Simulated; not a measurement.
# CH5AlOSi: vertical energies of changing the electron count from a Python script

What does it cost to change the electron count of CH5AlOSi? A script is to give vertical energies of changing the electron count; the system is CH5AlOSi. SMILES: [SiH3][Al]1[CH2][O]1.

All numbers are computed with an electronic-structure code, driven from Python. Level of theory: r2SCAN/def2-SVPD.

### Step 1. The structure

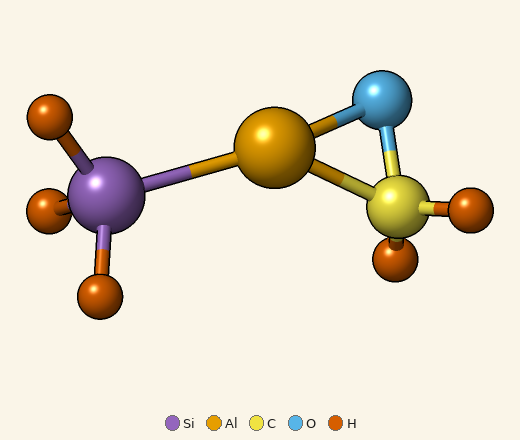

The starting structure, viewed from a chosen angle; silicon purple, aluminium amber, carbon yellow, oxygen blue, hydrogen orange.

No structure file is read: the coordinates are typed or built in the script.

### Step 2. The code

Input file ip_ch5alosi.py:

```python
import logging
import sys

import dft

logging.basicConfig(stream=sys.stdout, format='%(levelname)s:%(name)s:%(message)s')
log = logging.getLogger('calc')
log.setLevel(logging.INFO)

BASIS_SET = 'def2-SVPD'
FUNCTIONAL = 'r2SCAN'


def energy_of(molecule, charge=0, unpaired=0):
    calc = molecule.calculation().basis(gaussian=BASIS_SET).functional(FUNCTIONAL)
    if charge:
        calc = calc.charge(charge)
    if unpaired:
        calc = calc.spin('collinear', total=unpaired)
    return calc.run().report['free_energy_ev']


def main() -> None:
    mol = (
        dft.Crystal.molecule()
        .atom('Si', [-0.6202, 1.3645, -1.1661])
        .atom('Al', [0.7008, -0.1697, -0.0839])
        .atom('C', [0.5623, -1.3977, 1.375])
        .atom('O', [1.2979, -1.9112, 0.2422])
        .atom('H', [-1.7427, 0.6997, -1.9103])
        .atom('H', [-1.2539, 2.3375, -0.1854])
        .atom('H', [0.164, 2.1815, -2.1332])
        .atom('H', [-0.3353, -1.8869, 1.5752])
        .atom('H', [1.3156, -1.264, 2.2695])
    )

    parent = energy_of(mol, 0, 0)
    cation = energy_of(mol, 1, 1)
    log.info(f'E(N)   = {parent:.5f} eV')
    log.info(f'E(N-1) = {cation:.5f} eV  (1 unpaired)')
    log.info(f'vertical ionisation energy {cation - parent:.3f} eV')
    anion = energy_of(mol, -1, 1)
    log.info(f'E(N+1) = {anion:.5f} eV  (1 unpaired)')
    log.info(f'vertical electron affinity {parent - anion:.3f} eV' + ('' if anion < parent else ' (unbound in this basis)'))
    log.info(f'fundamental gap IP - EA = {cation + anion - 2 * parent:.3f} eV')


if __name__ == '__main__':
    main()
```

### Step 3. The calls as engine input

The package turns the script's settings into the engine's input (first run):

```yaml
crystal:
  periodic: [false, false, false]
  atoms:
    - { symbol: Si, position_ang: [-0.6202, 1.3645, -1.1661] }
    - { symbol: Al, position_ang: [0.7008, -0.1697, -0.0839] }
    - { symbol: C, position_ang: [0.5623, -1.3977, 1.375] }
    - { symbol: O, position_ang: [1.2979, -1.9112, 0.2422] }
    - { symbol: H, position_ang: [-1.7427, 0.6997, -1.9103] }
    - { symbol: H, position_ang: [-1.2539, 2.3375, -0.1854] }
    - { symbol: H, position_ang: [0.164, 2.1815, -2.1332] }
    - { symbol: H, position_ang: [-0.3353, -1.8869, 1.5752] }
    - { symbol: H, position_ang: [1.3156, -1.264, 2.2695] }
basis:
  gaussian:
    orbitals: def2-SVPD
hamiltonian:
  xc: r2scan
```

### Step 4. Running it

On the command line:

```console
> python ip_ch5alosi.py
```

Output:

```text
INFO:calc:E(N)   = -17628.36775 eV
INFO:calc:E(N-1) = -17620.51117 eV  (1 unpaired)
INFO:calc:vertical ionisation energy 7.857 eV
INFO:calc:E(N+1) = -17629.45241 eV  (1 unpaired)
INFO:calc:vertical electron affinity 1.085 eV
INFO:calc:fundamental gap IP - EA = 6.772 eV
```

Wall time 51 s (1 thread of Arm Neoverse V1, shared host); peak memory 0.3 GiB.

### Step 5. Inputs of later runs

The engine's inputs for the other runs:

Run 2, against run 1:

```diff
@@ -17,0 +18,4 @@
+magnetization:
+  spin_polarized: true
+  initial_magnetization: 1.0
+total_charge: 1.0
```

Run 3, against run 1:

```diff
@@ -17,0 +18,4 @@
+magnetization:
+  spin_polarized: true
+  initial_magnetization: 1.0
+total_charge: -1.0
```

### Step 6. What each run gave

The 3 runs, in the order started:

| run | system | unpaired or total moment | energy (eV) | <S²> | SCF cycles | CPU time (s) |
| --- | --- | --- | --- | --- | --- | --- |
| 1 | CH5AlOSi | not set | -17628.3678 | 0.00 | 19 | 8.6 |
| 2 | CH5AlOSi, charge +1 | 1 | -17620.5112 | 0.76 | 26 | 20 |
| 3 | CH5AlOSi, charge -1 | 1 | -17629.4524 | 0.76 | 24 | 22 |

Totals carry meaning only in balanced differences at one level of theory.

### Step 7. What came out

```
                  quantity     value
vertical ionisation energy  7.857 eV
vertical electron affinity  1.085 eV
             runs compared         3
```

The ionisation energy is a difference of two total energies at the neutral geometry. The anion lies below the neutral molecule at this geometry. At this unrelaxed geometry removing an electron costs 7.86 eV and adding one releases 1.08 eV. The geometry is a force-field or estimated start, not a minimum of this method, and the basis set is short of its limit. All parts are taken at fixed geometry, without zero-point energy. At an unrelaxed start these energies can be a whole eV from those at the minimum, and a small affinity can change sign.
